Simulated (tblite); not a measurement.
```xyz
14
charge 0, multiplicity 1
B     2.9719   -0.0646    0.5018
N     1.5919   -0.3020    0.0756
C     0.5112   -0.4970   -0.2674
C    -0.8613   -0.7033   -0.6479
C    -1.7712    0.0737    0.2692
C    -2.5903    1.0199   -0.1452
H     3.2017   -0.8870    1.3346
H     3.6405   -0.1940   -0.4774
H     2.9846    1.0492    0.9287
H    -1.0848   -1.7742   -0.5780
H    -0.9993   -0.3833   -1.6848
H    -1.7039   -0.1908    1.3153
H    -2.6627    1.2995   -1.1839
H    -3.2287    1.5534    0.5372
```

Work out the structure from the coordinates.

Formula C4H8BN. Its SMILES string is `[BH3-][N+]#CCC=C`. It has no ring. Among its groups: alkene, B–H bond. The point group is C1. Coordination: 1 B tetrahedral; 1 N linear; 1 C linear; 1 C tetrahedral; 2 C trigonal planar.

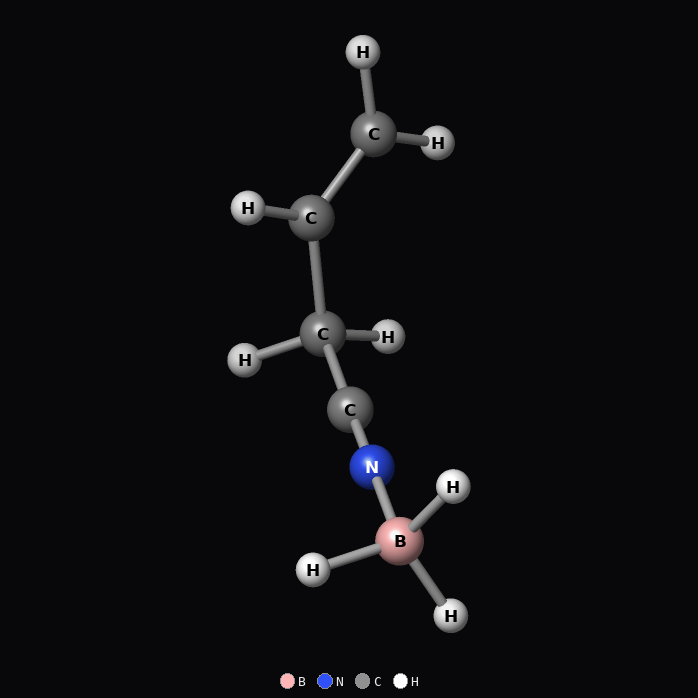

The picture comes from a calculation with tblite.

Cost: the GFN2-xTB harmonic vibrations run behind this (14 atoms in its input) took 0.22 s (wall time) on one thread of Arm Neoverse V2, with a peak memory of 0.18 GiB. The host was shared with other jobs, which can slow a run.
